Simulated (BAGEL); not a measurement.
# C2HF3 (SMILES [CH]C(F)(F)F): ROHF/6-31G(d) (density fitting with qzvpp-jkfit, spherical functions)

What is the energy change on altering one bond length of C2HF3 at ROHF/6-31G* (density fitting with qzvpp-jkfit, spherical functions)? 

The results are computed with BAGEL 1.2.2.

1 further run of the same task is left out (set aside as unsound or not needed).

### Step 1. The structure to begin with

The species is C2HF3 (6 atoms), meant as a triplet with charge 0. As SMILES, `[CH]C(F)(F)F`. Geometry: relaxed at GFN2-xTB.

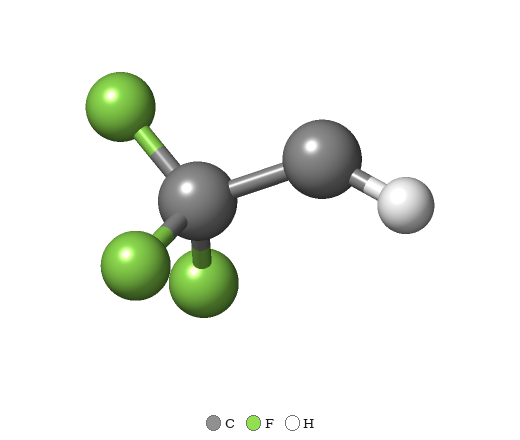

The structure, seen from a chosen angle (carbon grey, fluorine green, hydrogen white).

### Step 2. The energy at ROHF/6-31G(d) (density fitting with qzvpp-jkfit, spherical functions)

input.json

```json
{ "bagel" : [

{
  "title" : "molecule",
  "basis" : "6-31gs.json",
  "df_basis" : "qzvpp-jkfit",
  "angstrom" : true,
  "geometry" : [
    { "atom" : "C", "xyz" : [   -0.824610,    0.594950,    0.441940 ] },
    { "atom" : "C", "xyz" : [    0.313230,   -0.199280,    0.034370 ] },
    { "atom" : "F", "xyz" : [    1.094090,   -0.587870,    1.045350 ] },
    { "atom" : "F", "xyz" : [   -0.060720,   -1.330240,   -0.619120 ] },
    { "atom" : "F", "xyz" : [    1.115890,    0.464600,   -0.837330 ] },
    { "atom" : "H", "xyz" : [   -1.637900,    1.057840,   -0.065210 ] }
  ]
},
{ "title" : "rohf", "nopen" : 2 },
{ "title" : "print", "file" : "orbitals.molden", "orbitals" : true }

]}
```

The basis set 6-31G* is read from a file made from the Basis Set Exchange's data (not shown).

Started as:

```sh
BAGEL_NUM_THREADS=1 BAGEL input.json > input.out
```

Standard output:

```text
* using 1 threads per process

  ===============================================================
  ===============================================================

  *** Geometry ***

  { "atom" : "C", "xyz" : [     -1.558287,      1.124293,      0.835146 ] },
  { "atom" : "C", "xyz" : [      0.591919,     -0.376585,      0.064950 ] },
  { "atom" : "F", "xyz" : [      2.067530,     -1.110913,      1.975425 ] },
  { "atom" : "F", "xyz" : [     -0.114744,     -2.513789,     -1.169967 ] },
  { "atom" : "F", "xyz" : [      2.108726,      0.877967,     -1.582324 ] },
  { "atom" : "H", "xyz" : [     -3.095182,      1.999028,     -0.123229 ] },

  Number of auxiliary basis functions:      399

  Since a DF basis is specified, we compute 2- and 3-index integrals:
    o Being stored without compression. Storage requirement is 0.017 GB

  Number of basis functions:       72
  Number of electrons      :       40

    * METHOD: MOLECULE                             0.13

  *** Open-shell HF ***

  === Nuclear Repulsion ===
   182.0776187114

      * DIIS with orbital gradients will be used.

  === ROHF iteration (6-31gs.json) ===
      0       -374.26065958          0.05288099           0.08
      1       -374.43522530          0.03479692           0.08
      2       -374.49473993          0.02108463           0.07
      3       -374.52874908          0.00174821           0.08
      4       -374.52962633          0.00047689           0.07
      5       -374.52982525          0.00017416           0.08
      6       -374.52987033          0.00005387           0.08
      7       -374.52989009          0.00002108           0.08
      8       -374.52989301          0.00000727           0.08
      9       -374.52989445          0.00000201           0.08
     10       -374.52989512          0.00000076           0.08
     11       -374.52989525          0.00000021           0.08
     12       -374.52989525          0.00000008           0.08
     13       -374.52989526          0.00000004           0.08
     14       -374.52989526          0.00000001           0.08
     15       -374.52989526          0.00000001           0.08
    * SCF iteration converged.

    * S^2 (ROHF) is 2.0000

    * Permanent dipole moment:
           (    0.761988,    -0.511373,    -0.113219) a.u.

    * METHOD: ROHF                                 1.34

    * METHOD: PRINT                                0.01

  ===============================================================
```

Wall time 1.6 s (1 thread of Arm Neoverse V2, shared host); peak memory 0.085 GiB.

### Step 3. The distorted shape

job.json

```json
{ "bagel" : [

{
  "title" : "molecule",
  "basis" : "6-31gs.json",
  "df_basis" : "qzvpp-jkfit",
  "angstrom" : true,
  "geometry" : [
    { "atom" : "C", "xyz" : [   -1.065388,    0.395802,    0.703429 ] },
    { "atom" : "C", "xyz" : [    0.072452,   -0.398428,    0.295859 ] },
    { "atom" : "F", "xyz" : [    0.853312,   -0.787018,    1.306839 ] },
    { "atom" : "F", "xyz" : [   -0.301498,   -1.529388,   -0.357631 ] },
    { "atom" : "F", "xyz" : [    1.115890,    0.464600,   -0.837330 ] },
    { "atom" : "H", "xyz" : [   -1.878678,    0.858692,    0.196279 ] }
  ]
},
{ "title" : "rohf", "nopen" : 2 },
{ "title" : "print", "file" : "orbitals.molden", "orbitals" : true }

]}
```

The basis set 6-31G* is read from a file made from the Basis Set Exchange's data (not shown).

Started as:

```sh
BAGEL_NUM_THREADS=1 BAGEL job.json > job.out
```

Standard output:

```text
* using 1 threads per process

  ===============================================================
  ===============================================================

  *** Geometry ***

  { "atom" : "C", "xyz" : [     -2.013292,      0.747957,      1.329288 ] },
  { "atom" : "C", "xyz" : [      0.136914,     -0.752920,      0.559092 ] },
  { "atom" : "F", "xyz" : [      1.612526,     -1.487248,      2.469568 ] },
  { "atom" : "F", "xyz" : [     -0.569749,     -2.890124,     -0.675825 ] },
  { "atom" : "F", "xyz" : [      2.108726,      0.877967,     -1.582324 ] },
  { "atom" : "H", "xyz" : [     -3.550187,      1.622693,      0.370914 ] },

  Number of auxiliary basis functions:      399

  Since a DF basis is specified, we compute 2- and 3-index integrals:
    o Being stored without compression. Storage requirement is 0.017 GB

  Number of basis functions:       72
  Number of electrons      :       40

    * METHOD: MOLECULE                             0.13

  *** Open-shell HF ***

  === Nuclear Repulsion ===
   170.1260540606

      * DIIS with orbital gradients will be used.

  === ROHF iteration (6-31gs.json) ===
      0       -374.08602434          0.05752768           0.08
      1       -374.25400395          0.04680952           0.08
      2       -374.34997279          0.03338506           0.08
      3       -374.44995371          0.00241758           0.08
      4       -374.45162497          0.00117989           0.08
      5       -374.45211672          0.00048193           0.08
      6       -374.45222759          0.00013185           0.08
      7       -374.45227958          0.00004452           0.08
      8       -374.45229016          0.00001508           0.08
      9       -374.45229421          0.00000735           0.08
     10       -374.45229549          0.00000265           0.08
     11       -374.45229545          0.00000087           0.08
     12       -374.45229560          0.00000044           0.08
     13       -374.45229563          0.00000019           0.08
     14       -374.45229564          0.00000006           0.08
     15       -374.45229564          0.00000003           0.08
     16       -374.45229564          0.00000001           0.08
     17       -374.45229564          0.00000000           0.08
    * SCF iteration converged.

    * S^2 (ROHF) is 2.0000

    * Permanent dipole moment:
           (    1.274098,    -0.160567,    -0.612585) a.u.

    * METHOD: ROHF                                 1.53

    * METHOD: PRINT                                0.01

  ===============================================================
```

Wall time 1.8 s (1 thread of Arm Neoverse V2, shared host); peak memory 0.086 GiB.

### Step 4. What came out

At ROHF/6-31G* (density fitting with qzvpp-jkfit, spherical functions):

```
                                                         quantity          value
                                        first shape: total energy  -374.52990 Eh
                                       first shape: dipole moment         2.35 D
                                                first shape: ⟨S²⟩          2.000
                                    distorted shape: total energy  -374.45230 Eh
                                   distorted shape: dipole moment         3.62 D
                                            distorted shape: ⟨S²⟩          2.000
energy change with the C2–F5 bond stretched from 1.358 to 1.766 Å       2.112 eV
```

In words: With the C2–F5 bond stretched from 1.358 to 1.766 Å the energy rises by 2.11 eV (49 kcal/mol). The first shape isn't relaxed at this level, so the change isn't measured from a minimum.
